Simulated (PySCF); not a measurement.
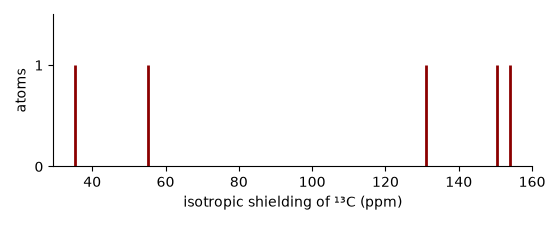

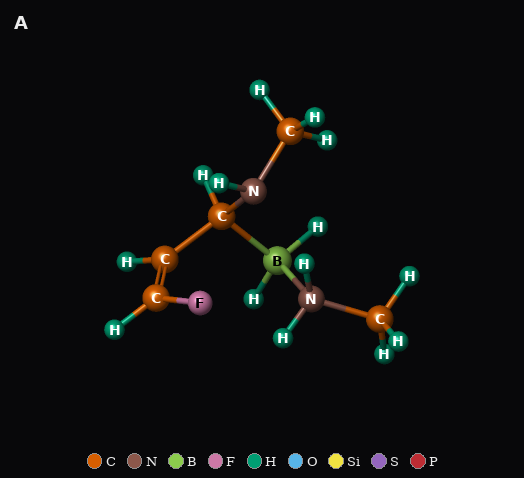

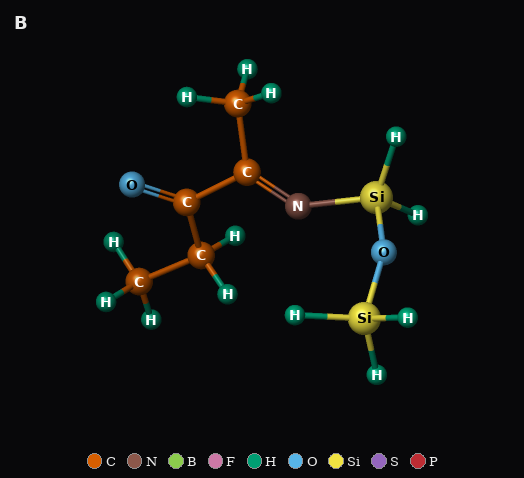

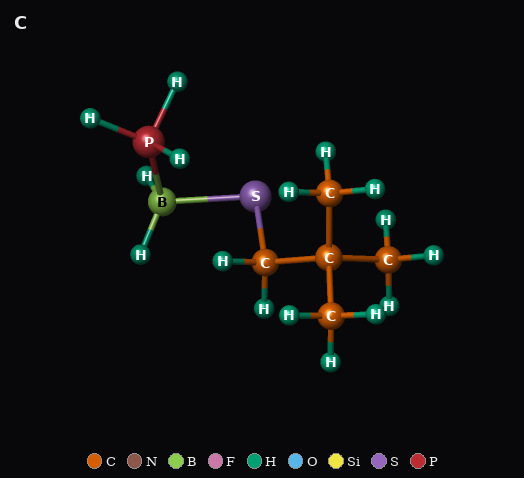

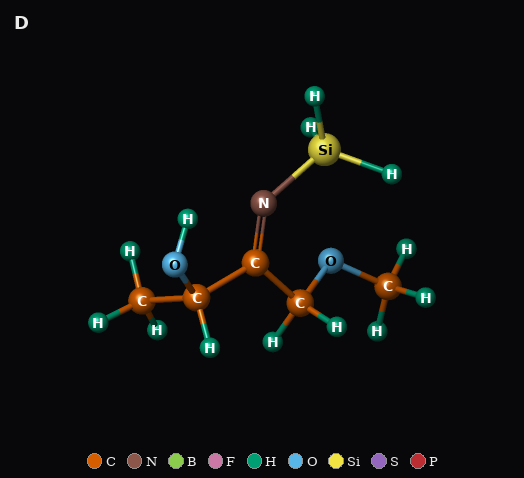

The sticks are computed shieldings of one of the molecules, for one fixed geometry (GFN2-xTB) with near-equal lines merged to their mean. Low shielding means a high chemical shift. Method: GIAO PBE0/pcSseg-1 NMR shielding, non-relativistic, gas phase (PySCF 2.14.0).

Which molecule gives this pattern?

A, `CN[C@@H]([BH2-][NH2+]C)/C=C\F`. Its 5 C atoms give lines at 35.3, 55.4, 131.0, 150.3, 154.1 ppm.

The geometry is semi-empirical. Around B, P, Si such bond lengths and angles can be off by a tenth of an ångström or more and by several degrees, and values that hang on the shape move with them.

Run times: 4 timed runs behind this (PBE0/pcSseg-1 NMR shielding; inputs of 22 to 24 atoms) took 49 to 77 s of wall time each, on one thread of Arm Neoverse V1 or Arm Neoverse V2. The hosts were shared with other jobs, which can slow a run.
